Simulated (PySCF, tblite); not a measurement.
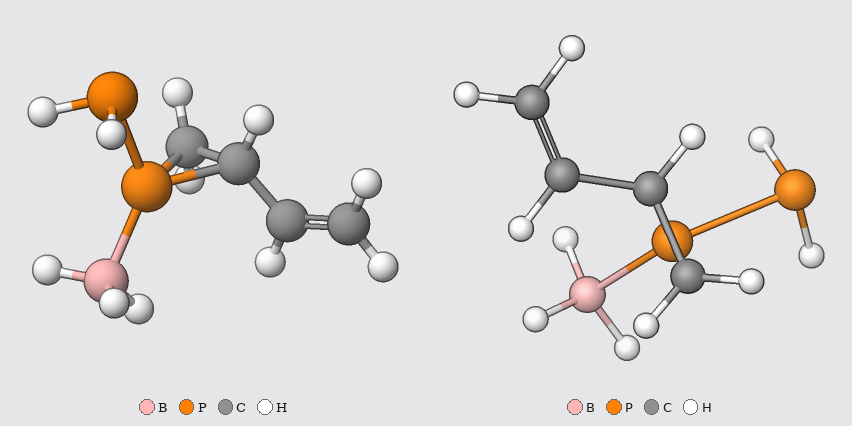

The same structure drawn twice, from different directions.

The computed structure is the end point of a GFN2-xTB optimisation. A GFN2-xTB frequency run at this geometry shows a minimum.

**What is the molecular formula?**

C₄H₁₁BP₂, 18 atoms: 4 carbon, 11 hydrogen, 1 boron and 2 phosphorus.

**Give a SMILES string for it.**

[BH3-][P@+]1(P)C[C@@H]1C=C

**Does it have rings?**

Independent rings (smallest set): 1 of 3 members.

The parts below concern this one geometry. Atoms keep their numbers from picture to picture.

**Shape**

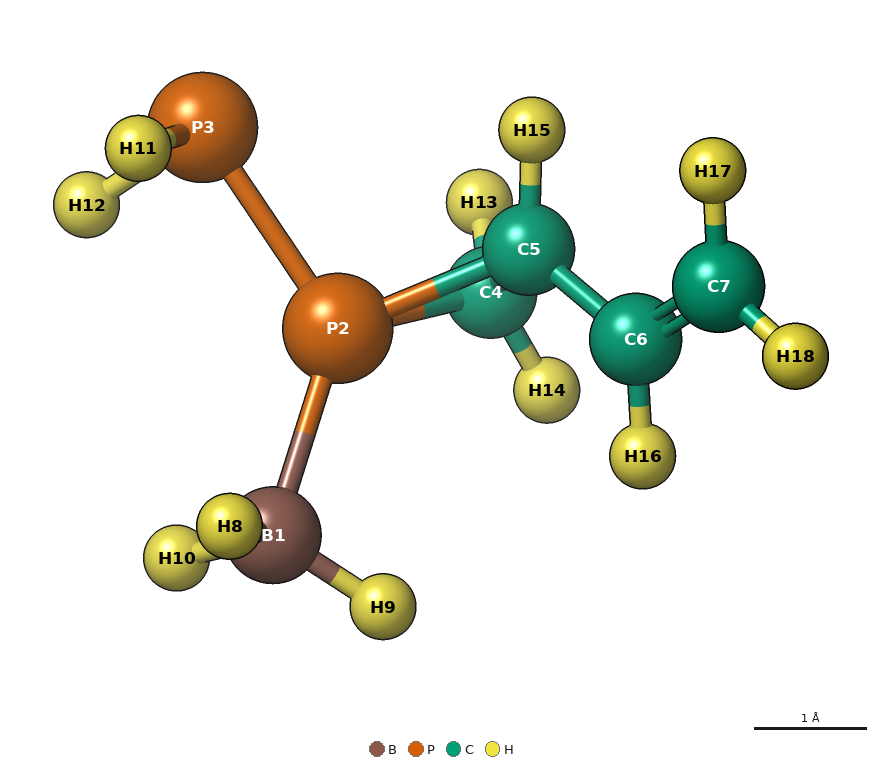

A GFN2-xTB frequency run at this geometry shows a minimum.

Give the bond lengths. Leave out bonds to hydrogen.

```csv
bond,length (Å),order
B1–P2,1.990,single
P2–P3,2.172,single
P2–C4,1.829,single
P2–C5,1.864,single
C4–C5,1.514,single
C5–C6,1.464,single
C6–C7,1.324,double
```

**Electronic properties**

A GFN2-xTB frequency run at this geometry shows a minimum. Method: PBE0/pcSseg-1, gas phase (PySCF 2.14.0).

Computed properties:

- dipole moment: 3.87 D
- HOMO energy (Kohn–Sham orbital): −7.29 eV
- LUMO energy (Kohn–Sham orbital): −0.84 eV
- HOMO–LUMO gap: 6.45 eV

**NMR shielding**

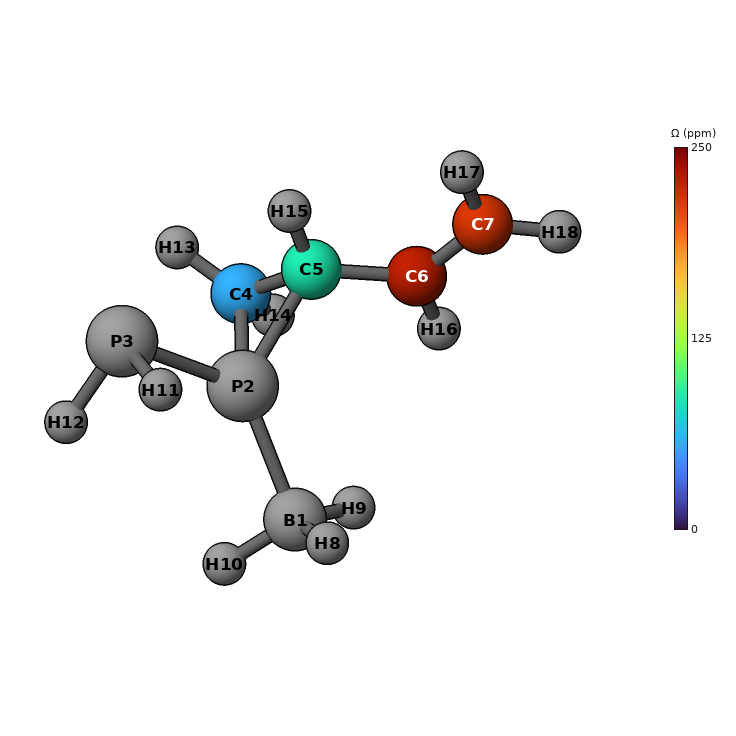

The C atoms are coloured by the span of their shielding tensor. A GFN2-xTB frequency run at this geometry shows a minimum. Level of theory: GIAO PBE0/pcSseg-1 NMR shielding, non-relativistic, gas phase (PySCF 2.14.0). Principal shieldings σ11 ≤ σ22 ≤ σ33, span Ω = σ33 − σ11, skew κ = 3(σiso − σ22)/Ω.

Give the shielding tensors of the C atoms.

| atom | σ11 | σ22 | σ33 | σiso | Ω | κ |
| --- | --- | --- | --- | --- | --- | --- |
| C4 | 136.5 | 168.4 | 193.5 | 166.1 | 57.1 | −0.12 |
| C5 | 107.9 | 152.5 | 194.2 | 151.6 | 86.4 | −0.03 |
| C6 | −76.9 | 54.6 | 150.2 | 42.6 | 227.0 | −0.16 |
| C7 | −54.1 | 80.0 | 160.8 | 62.2 | 214.9 | −0.25 |

Shieldings and span in ppm.

**Ring current**

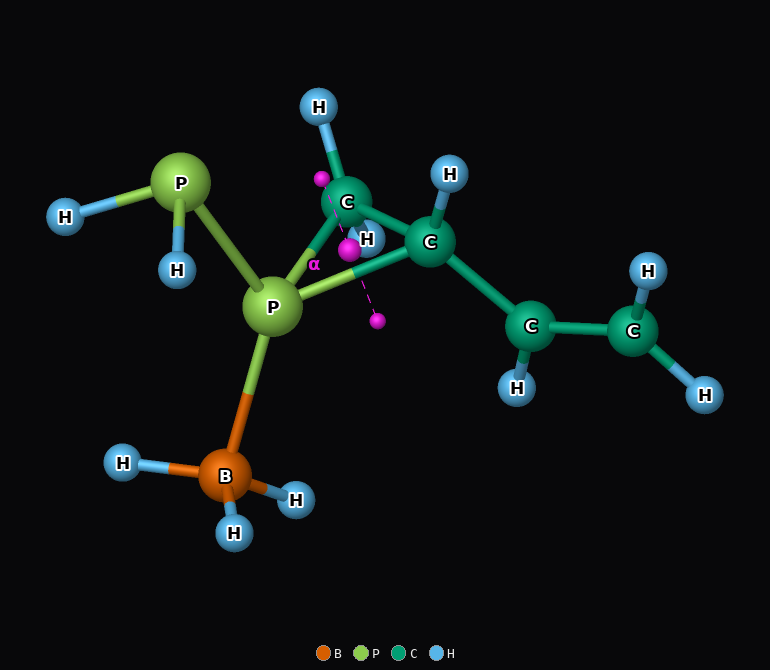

The small points mark where nucleus-independent chemical shifts (NICS) were computed: at the centre of each lettered ring and 1 Å above and below it. A GFN2-xTB frequency run at this geometry shows a minimum. Properties computed with GIAO PBE0/pcSseg-1 NMR shielding, non-relativistic, gas phase (PySCF 2.14.0).

Give NICS(0), NICS(1) and the out-of-plane component NICS(1)zz for each ring (means of the two sides).

| ring | members | NICS(0) | NICS(1) | NICS(1)zz |
| --- | --- | --- | --- | --- |
| α | C2P | −36.4 | −8.5 | −21.4 |

Values in ppm.

The geometry is semi-empirical. Around B, P such bond lengths and angles can be off by a tenth of an ångström or more and by several degrees, and values that hang on the shape move with them.

One of the runs behind this, the PBE0/pcSseg-1 NMR shielding run (18 atoms in its input), took 87 s on one thread (processor not recorded).
